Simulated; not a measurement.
# Hf3AlN: from a guess to a relaxed structure

The task: take a trial cell of Hf3AlN to zero force and stress.

Program: an electronic-structure code. Level of theory: DFT PBE, scalar-relativistic, plane waves, PAW. These are calculated values, not measurements.

## 1. The starting structure

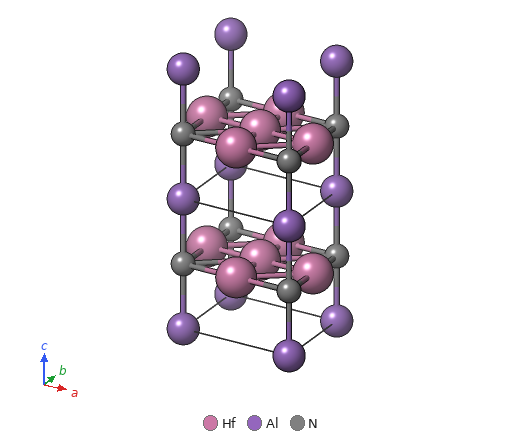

The starting structure, seen slightly off an axis (hafnium pink, aluminium purple, nitrogen grey). 1×1×2 cells are drawn. Atoms on the faces are drawn again on the opposite ones.

Coordinates:

```
CELL_PARAMETERS angstrom
5.05431 0.00000 0.00000
-2.52715 4.37716 0.00000
0.00000 0.00000 4.29532
ATOMIC_POSITIONS crystal
Hf 0.50000 0.00000 0.50000
Hf 0.00000 0.50000 0.50000
Hf 0.50000 0.50000 0.50000
Al 0.00000 0.00000 0.00000
N 0.00000 0.00000 0.50000
```

Recipe of the guess: random cell by space group and Wyckoff sites (P6/mmm, No. 191). Lengths come from tabulated atomic sizes and are only a guess.

## 2. Probe: one point on a coarse mesh

The input, input.yaml:

```yaml
crystal:
  lattice:
    - [5.05430822, 0.0, 0.0]
    - [-2.52715411, 4.37715932, 0.0]
    - [0.0, 0.0, 4.29532182]
  atoms:
    - { symbol: Hf, position: [0.5, 0.0, 0.5] }
    - { symbol: Hf, position: [0.0, 0.5, 0.5] }
    - { symbol: Hf, position: [0.5, 0.5, 0.5] }
    - { symbol: Al, position: [0.0, 0.0, 0.0] }
    - { symbol: "N", position: [0.0, 0.0, 0.5] }
basis:
  ecutwfc: 420
kpoints:
  mp_grid: { grid: [6, 6, 4] }
hamiltonian:
  xc: pbe
scf:
  occupations: { method: gaussian, width: 0.1 }
  lower_state_search: "off"
output:
  forces: true
  stress: true
  eigenvalues: true
```

The run is started by

```bash
$ dft run input.yaml --threads 1 --pin off --max-ram 2560MiB --backend cpu --events-out ev --progress --plain --runs-dir out
```

The program printed, cut to the lines that bear on the results:

```text
Warning: RAYON_NUM_THREADS=1 ignored (pool sized by the plan → 1); use --threads N
[...]
Pseudopotentials: kind: paw
Pseudopotential: Hf, paw, valence charge 26, recommended cutoff 420 eV (normal), Hf.paw
Pseudopotential: Al, paw, valence charge 3, recommended cutoff 420 eV (normal), Al.paw
Pseudopotential: N, paw, valence charge 5, recommended cutoff 420 eV (normal), N.paw
Functional definition: PBE
[...]
Crystal: 5 atoms, lattice volume = 95.028 Å³
Basis set: ecut = 420 eV, 1881 PW (Γ), exchange–correlation on 72×72×60 points (8 copies of the dense FFT grid, shifted against one another)
Bands: 52, of which v1, the nominal top of the filled ones, is band 43 counted from 1 (42 counted from 0)
Symmetry: 24 space group operations
[...]
SCF converged after 9 iterations
Free energy (F): -48080.891303 eV
[...]
E sigma→0 (E₀):  -48080.881506 eV
Entropy (-TS):   -0.019592 eV (-3.918 meV/atom)
Fermi energy:    15.591739 eV
[...]
--- Forces (eV/Å), atoms counted from 1 ---
  atom   1  Hf     0.00000000     0.00000000     0.00000000
  atom   2  Hf    -0.00000000     0.00000000     0.00000000
  atom   3  Hf    -0.00000000    -0.00000000     0.00000000
  atom   4  Al    -0.00000000    -0.00000000     0.00000000
  atom   5  N      0.00000000    -0.00000000     0.00000000
[...]
--- Stress (GPa, compression-positive) ---
       22.674536       0.000000       0.000000
        0.000000      22.674536       0.000000
        0.000000       0.000000     -19.999332
  P = ⅓ Tr σ = 8.4499 GPa (84.499 kbar)
--- Band table (eV; the first three rows and the last of 21) ---
[...]
```

It took 6.7 s on 1 thread of Arm Neoverse V2, shared host; peak memory 0.39 GiB.

The probe gives pressure 8.4 GPa, largest force 0.00 eV/Å, gap on this mesh none (metal). A cheap, loose relaxation comes first.

(Part 1 of 3 ends here.)
